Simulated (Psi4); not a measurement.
Run report: CF₃O₃S (charge −1), single-point calculation

CF₃O₃S, charge −1, SMILES [O-]S(=O)(=O)C(F)(F)F, computed with PBE0/def2-TZVP, RKS, dispersion D4 (Psi4 1.11).

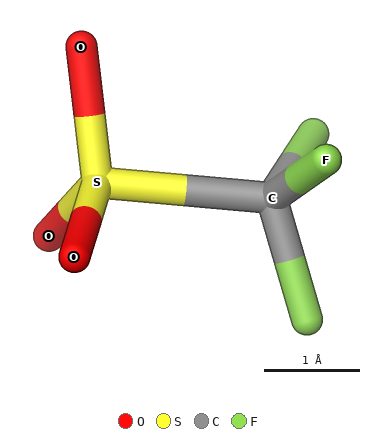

Figure 1. The structure as given in the input (stick view, seen at a tilt). Bond lengths as drawn: C–F 1.14 to 1.34 Å, C–S 1.85 Å and O–S 1.45 Å.

**Input file (job.py)**
```python
import psi4

psi4.set_memory('1600 MB')
psi4.set_num_threads(1)
psi4.core.set_output_file('psi4.out', False)

geom = psi4.geometry("""
-1 1
O
S 1 1.446667
O 2 1.446669 1 115.53446
O 2 1.446678 1 115.53454 3 139.25625
C 2 1.853343 1 102.37941 3 -110.37145
F 5 1.341383 2 111.91198 1 60.10958
F 5 1.140199 6 106.92301 2 -122.87892
F 5 1.341382 7 106.92274 6 114.24341
symmetry c1
""")

options = {'basis': 'def2-TZVP', 'reference': 'rks'}
psi4.set_options(options)

e, wfn = psi4.energy('pbe0-d4', return_wfn=True)
print(f'pbe0-d4 energy: {e:.10f} Eh')
```

Command:
```bash
python job.py
```

**Log**
```
=> Loading Basis Set <=

    Name: DEF2-TZVP
    Role: ORBITAL
    Keyword: BASIS

   => PBE0-D4(BJ,EEQ)ATM: Empirical Dispersion <=

        a1 =       0.400856
        a2 =       5.029288
       alp =      16.000000
        s6 =       1.000000
        s8 =       1.200655
        s9 =       1.000000
        ga =       3.000000
        gc =       2.000000
        wf =       6.000000

         ---------------------------------------------------------
                                   SCF
                              RKS Reference
                        1 Threads,   1525 MiB Core
         ---------------------------------------------------------

  ==> Geometry <==

    Molecular point group: c1
    Full point group: C1

    Geometry (in Angstrom), charge = -1, multiplicity = 1:

       Center              X                  Y                   Z               Mass
    ------------   -----------------  -----------------  -----------------  -----------------
         O            0.866009160164    -0.321524814221    -1.625048039984    15.994914619570
         S            0.866009160164    -0.321524814221    -0.178381039984    31.972071174400
         O            0.866009160164    -1.626892147442     0.445211231393    15.994914619570
         O            1.717997272140     0.667474205076     0.445216933525    15.994914619570
         C           -0.831021304002     0.308632765800     0.218946663156    12.000000000000
         F           -1.789606168079    -0.486338759816    -0.279494591669    18.998403162730
         F           -1.007366400847     0.376271936351     1.343393686820    18.998403162730
         F           -1.040116004872     1.534649239542    -0.283515954464    18.998403162730

  Running in c1 symmetry.

  Rotational constants: A =      0.09604  B =      0.05490  C =      0.05341 [cm^-1]
  Rotational constants: A =   2879.23044  B =   1645.83292  C =   1601.23152 [MHz]
  Nuclear repulsion =  565.354769461662841

  Charge       = -1
  Multiplicity = 1
  Electrons    = 74
  Nalpha       = 37
  Nbeta        = 37

  ==> Algorithm <==

  SCF Algorithm Type is DF.
  DIIS enabled.
  MOM disabled.
  Fractional occupation disabled.
  Guess Type is SAD.
  Energy threshold   = 1.00e-06
  Density threshold  = 1.00e-06
  Integral threshold = 1.00e-12

  ==> Primary Basis <==

  Basis Set: DEF2-TZVP
    Blend: DEF2-TZVP
    Number of shells: 90
    Number of basis functions: 254
    Number of Cartesian functions: 294
    Spherical Harmonics?: true
    Max angular momentum: 3

  ==> DFT Potential <==

   => LibXC <=

    Version 7.1.2

   => Composite Functional: PBE0-D4BJEEQATM <=

    PBE0-d4bjeeqatm Hyb-GGA Exchange-Correlation Functional

    Deriv               =              1
    GGA                 =           TRUE
    Meta                =          FALSE

    Exchange Hybrid     =           TRUE
    MP2 Hybrid          =          FALSE

   => Exchange Functionals <=

    0.7500   Perdew, Burke & Ernzerhof

   => Exact (HF) Exchange <=

    0.2500               HF

   => Correlation Functionals <=

    1.0000   Perdew, Burke & Ernzerhof

   => LibXC Density Thresholds  <==

    XC_HYB_GGA_XC_PBEH:  1.00E-15

   => Molecular Quadrature <=

    Radial Scheme          =       TREUTLER
    Pruning Scheme         =           NONE
    Nuclear Scheme         =       TREUTLER

    Blocking Scheme        =         OCTREE
    BS radius alpha        =              1
    Pruning alpha          =              1
    Radial Points          =             75
    Spherical Points       =            302
    Total Points           =         171253
    Total Blocks           =           1323
    Max Points             =            256
    Max Functions          =            242
    Weights Tolerance      =       1.00E-15

   => Loading Basis Set <=

    Name: (DEF2-TZVP AUX)
    Role: JKFIT
    Keyword: DF_BASIS_SCF

  ==> Integral Setup <==

  DFHelper Memory: AOs need 0.314 GiB; user supplied 0.314 GiB.
  SCF_SUBTYPE=INCORE selected. In-core MEM_DF algorithm will be used.
  Using in-core AOs.

  ==> MemDFJK: Density-Fitted J/K Matrices <==

    J tasked:                   Yes
    K tasked:                   Yes
    wK tasked:                   No
    Memory [MiB]:               321
    Algorithm:                 Core
    Schwarz Cutoff:           1E-12
    Mask sparsity (%):       6.8944
    Fitting Condition:        1E-10

   => Auxiliary Basis Set <=

  Basis Set: (DEF2-TZVP AUX)
    Blend: DEF2-UNIVERSAL-JKFIT
    Number of shells: 213
    Number of basis functions: 665
    Number of Cartesian functions: 802
    Spherical Harmonics?: true
    Max angular momentum: 4

  Cached 50.0% of DFT collocation blocks in 0.419 [GiB].

  Minimum eigenvalue in the overlap matrix is 9.9979054982E-04.
  Reciprocal condition number of the overlap matrix is 1.5212997092E-04.
    Using symmetric orthogonalization.

  ==> Pre-Iterations <==

  SCF Guess: Superposition of Atomic Densities via on-the-fly atomic UHF (no occupation information).

   -------------------------
    Irrep   Nso     Nmo
   -------------------------
     A        254     254
   -------------------------
    Total     254     254
   -------------------------

  ==> Iterations <==

                           Total Energy        Delta E     RMS |[F,P]|

   @DF-RKS iter SAD:  -961.53453882475890   -9.61535e+02   0.00000e+00
   @DF-RKS iter   1:  -960.72946104426535    8.05078e-01   4.36552e-03 DIIS/ADIIS
   @DF-RKS iter   2:  -960.17412062537221    5.55340e-01   6.58926e-03 DIIS/ADIIS
   @DF-RKS iter   3:  -961.10956801524878   -9.35447e-01   7.76557e-04 DIIS/ADIIS
   @DF-RKS iter   4:  -961.12307206087712   -1.35040e-02   1.28980e-04 DIIS/ADIIS
   @DF-RKS iter   5:  -961.12341064946054   -3.38589e-04   3.82130e-05 DIIS
   @DF-RKS iter   6:  -961.12343286896078   -2.22195e-05   1.86129e-05 DIIS
   @DF-RKS iter   7:  -961.12343969348103   -6.82452e-06   5.43490e-06 DIIS
   @DF-RKS iter   8:  -961.12344032927456   -6.35794e-07   1.03816e-06 DIIS
   @DF-RKS iter   9:  -961.12344035082731   -2.15528e-08   2.42045e-07 DIIS
  Energy and wave function converged.

  ==> Post-Iterations <==

   Electrons on quadrature grid:
      Ntotal   =   74.0000059008 ; deviation = 5.901e-06

    Orbital Energies [Eh]
    ---------------------

    Doubly Occupied:

       1A    -89.017354     2A    -24.693254     3A    -24.637389
       4A    -24.637385     5A    -19.004722     6A    -19.004698
       7A    -18.998566     8A    -10.295349     9A     -7.963690
      10A     -5.900974    11A     -5.899581    12A     -5.899466
      13A     -1.300223    14A     -1.133517    15A     -1.101805
      16A     -0.974615    17A     -0.839037    18A     -0.835471
      19A     -0.606307    20A     -0.531023    21A     -0.501044
      22A     -0.496810    23A     -0.394440    24A     -0.358163
      25A     -0.352834    26A     -0.314000    27A     -0.304323
      28A     -0.303211    29A     -0.290275    30A     -0.288130
      31A     -0.277482    32A     -0.186691    33A     -0.185579
      34A     -0.153564    35A     -0.150882    36A     -0.132196
      37A     -0.100519

    Virtual:

      38A      0.261909    39A      0.282692    40A      0.287783
      41A      0.295821    42A      0.329153    43A      0.388017
      44A      0.389783    45A      0.397337    46A      0.416809
      47A      0.417456    48A      0.471821    49A      0.480601
      50A      0.506483    51A      0.559559    52A      0.582375
      53A      0.591486    54A      0.595388    55A      0.609058
      56A      0.614748    57A      0.661047    58A      0.666209
      59A      0.691456    60A      0.701346    61A      0.703782
      62A      0.738647    63A      0.745888    64A      0.772882
      65A      0.774776    66A      0.853769    67A      0.854573
      68A      0.859713    69A      0.862895    70A      0.919236
      71A      0.920196    72A      0.927860    73A      0.959549
      74A      0.976921    75A      1.015830    76A      1.066504
      77A      1.099381    78A      1.102139    79A      1.110507
      80A      1.138877    81A      1.147672    82A      1.163871
      83A      1.167184    84A      1.275392    85A      1.305842
      86A      1.360186    87A      1.533887    88A      1.539546
      89A      1.549958    90A      1.602118    91A      1.603289
      92A      1.619261    93A      1.623352    94A      1.729125
      95A      1.764918    96A      1.769269    97A      1.823427
      98A      1.823770    99A      1.834176   100A      1.849680
     101A      1.872522   102A      1.943167   103A      2.037563
     104A      2.037939   105A      2.045771   106A      2.062370
     107A      2.083265   108A      2.126802   109A      2.189899
     110A      2.195621   111A      2.220703   112A      2.289074
     113A      2.291201   114A      2.342278   115A      2.380294
     116A      2.406979   117A      2.415734   118A      2.449017
     119A      2.480781   120A      2.499814   121A      2.510534
     122A      2.522156   123A      2.574020   124A      2.600073
     125A      2.620016   126A      2.651163   127A      2.652321
     128A      2.654754   129A      2.673818   130A      2.681880
     131A      2.769742   132A      2.813149   133A      2.838400
     134A      2.889200   135A      3.060094   136A      3.106772
     137A      3.122318   138A      3.142061   139A      3.151669
     140A      3.171325   141A      3.184766   142A      3.224526
     143A      3.241836   144A      3.270808   145A      3.307912
     146A      3.329746   147A      3.331053   148A      3.404968
     149A      3.435011   150A      3.473139   151A      3.501801
     152A      3.523685   153A      3.580530   154A      3.590419
     155A      3.647625   156A      3.780090   157A      3.908354
     158A      3.936995   159A      3.998770   160A      4.018547
     161A      4.045414   162A      4.051482   163A      4.140958
     164A      4.154922   165A      4.282287   166A      4.336411
     167A      4.391229   168A      4.407809   169A      5.095730
     170A      5.279111   171A      5.299459   172A      5.313931
     173A      5.339246   174A      5.346653   175A      5.347437
     176A      5.352789   177A      5.360717   178A      5.370464
     179A      5.376876   180A      5.438763   181A      5.463035
     182A      5.508028   183A      5.510056   184A      5.538669
     185A      5.538891   186A      5.662631   187A      5.748313
     188A      5.763992   189A      5.892275   190A      5.907498
     191A      5.911664   192A      6.139751   193A      6.493340
     194A      6.510584   195A      6.512867   196A      6.588555
     197A      6.589179   198A      6.659993   199A      6.922457
     200A      6.936818   201A      6.937818   202A      6.941753
     203A      6.942919   204A      6.955319   205A      6.982792
     206A      7.002399   207A      7.011750   208A      7.014038
     209A      7.019976   210A      7.022327   211A      7.027840
     212A      7.057615   213A      7.058962   214A      7.066779
     215A      7.154171   216A      7.168814   217A      7.181804
     218A      7.209185   219A      7.210583   220A      7.268689
     221A      7.286973   222A      7.439880   223A      7.562238
     224A      7.602301   225A      7.754723   226A      7.822964
     227A      8.005273   228A      8.027015   229A      8.466978
     230A      8.467499   231A      8.527324   232A      8.637564
     233A      8.678662   234A      8.689669   235A      8.897540
     236A      8.977604   237A      8.999255   238A      9.076544
     239A      9.102777   240A      9.186607   241A      9.234491
     242A      9.290232   243A      9.360969   244A      9.650502
     245A      9.899876   246A      9.903318   247A     22.962237
     248A     23.551677   249A     43.665323   250A     44.013327
     251A     44.018405   252A     57.401511   253A     57.410926
     254A     57.559039

    Final Occupation by Irrep:
              A
    DOCC [    37 ]
    NA   [    37 ]
    NB   [    37 ]

  @DF-RKS Final Energy:  -961.12344035082731

   => Energetics <=

    Nuclear Repulsion Energy =            565.3547694616628405
    One-Electron Energy =               -2469.3003996242923677
    Two-Electron Energy =                1009.6722197035503541
    DFT Exchange-Correlation Energy =     -66.8422675324301991
    Empirical Dispersion Energy =          -0.0077623593178240
    VV10 Nonlocal Energy =                  0.0000000000000000
    Total Energy =                       -961.1234403508273090

Computation Completed

Properties will be evaluated at   0.000000,   0.000000,   0.000000 [a0]

Properties computed using the SCF density matrix

 Multipole Moments:

 ------------------------------------------------------------------------------------
     Multipole            Electronic (a.u.)      Nuclear  (a.u.)        Total (a.u.)
 ------------------------------------------------------------------------------------

 L = 1.  Multiply by 2.5417464519 to convert [e a0] to [Debye]
 Dipole X            :         -5.2132693            3.6591642           -1.5541051
 Dipole Y            :          1.9362161           -1.3585255            0.5776906
 Dipole Z            :          1.4348405           -0.7444149            0.6904256
 Magnitude           :                                                    1.7960113

 ------------------------------------------------------------------------------------

	total time  =         13 seconds =       0.22 minutes
```

**Standard output**
```
pbe0-d4 energy: -961.1234403508 Eh
```

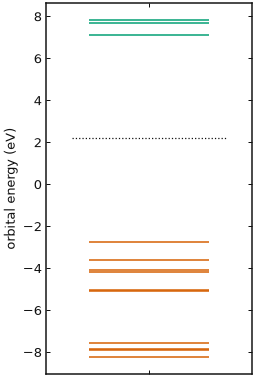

Figure 2. Orbital energies near the frontier; the dotted line parts filled from empty levels, and levels within 0.02 eV of each other stand side by side. Highest filled −2.74 eV, lowest empty 7.13 eV, 9.87 eV apart.

**Key numbers**

```csv
quantity,value
outcome,converged
total energy,−961.123440 hartree
dispersion energy,−0.007762 hartree
basis functions,254
HOMO,−2.74 eV
LUMO,7.13 eV
hardware,"1 thread of Intel Xeon (Granite Rapids), 64 GiB of memory available, shared host"
wall time,14 s
peak memory,0.98 GiB
```
